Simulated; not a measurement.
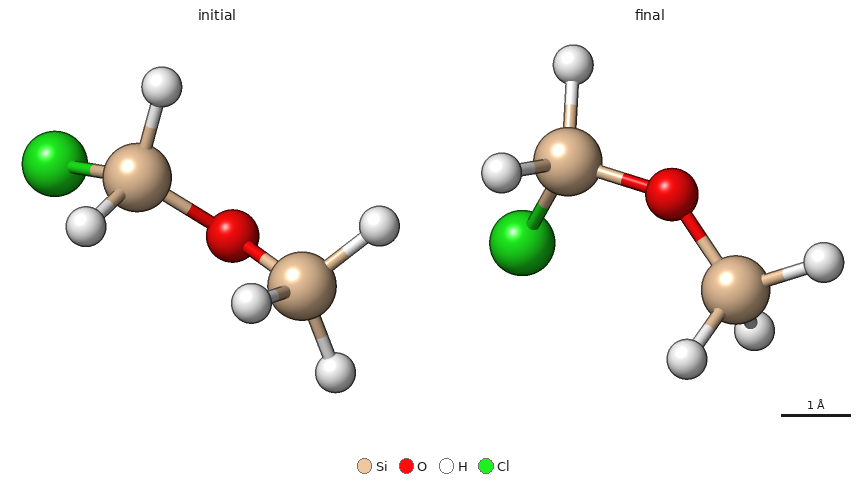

The structure of Si$_{2}$H$_{5}$OCl before (left) and after (right) a relaxation, at one scale.

A ball-and-stick model, seen from a free direction.

The run prepares the start of a later molecular dynamics calculation, from a guessed geometry.

Computed with RKS PBE-D4/def2-SVP.

The input:
```yaml
crystal:
  periodic: [false, false, false]
  atoms:
    - { symbol: Si, position_ang: [0.0, 0.0, 0.0] }
    - { symbol: O, position_ang: [0.0, 0.0, 1.68] }
    - { symbol: Si, position_ang: [-1.3147, -0.4067, 2.6436] }
    - { symbol: H, position_ang: [-2.239, -1.2403, 1.8804] }
    - { symbol: H, position_ang: [-0.8506, -1.1432, 3.8157] }
    - { symbol: H, position_ang: [-1.9987, 0.8095, 3.0733] }
    - { symbol: Cl, position_ang: [2.0086, 0.0, -0.7093] }
    - { symbol: H, position_ang: [-0.6877, 1.1914, -0.4862] }
    - { symbol: H, position_ang: [-0.6877, -1.1914, -0.4862] }
basis:
  gaussian: { orbitals: def2-SVP }
hamiltonian:
  xc: pbe
  dispersion: d4
relax:
  f_tol: 0.02
  max_steps: 40
```

Launched with:
```bash
dft run input.yaml --threads 1 --pin off --max-ram 2048MiB --backend cpu --events-out ev --progress --plain --runs-dir out
```

Describe what moved and what it gained.

Answer. The atom that moves furthest after the best rigid fit is Cl7 (1.30 Å). By element the largest moves are Cl 1.30 Å, O 1.15 Å, H 1.04 Å, Si 0.27 Å. Near-neighbour distances that change, for instance: Si1–Cl7 2.130 → 2.083 Å, Si3–H4 1.460 → 1.506 Å, Si1–H8 1.459 → 1.495 Å, Si1–O2 1.680 → 1.660 Å. Among the angles between lasting bonds that change: Si1–O2–Si3 125.0° → 140.5°, H8–Si1–H9 109.5° → 112.2°, O2–Si3–H6 109.5° → 107.0°. Among other motions, groups turn about Si1–O2 by about 125°, O2–Si3 by about 75°. The energy falls by 5.63 kcal/mol in 21 accepted moves (24 points after the start). The largest force component goes from 1.4 to 0.013 eV/Å. The line search rejected the trial steps at points 7, 13, 19 of the run, counted from 0. The forces were under the threshold at step 12 (counted from 0), but the run went on from there. The run took 30 s on 1 thread of AMD EPYC 9R45 96-Core Processor (Zen 5), on a shared host, peak memory 0.15 GiB.
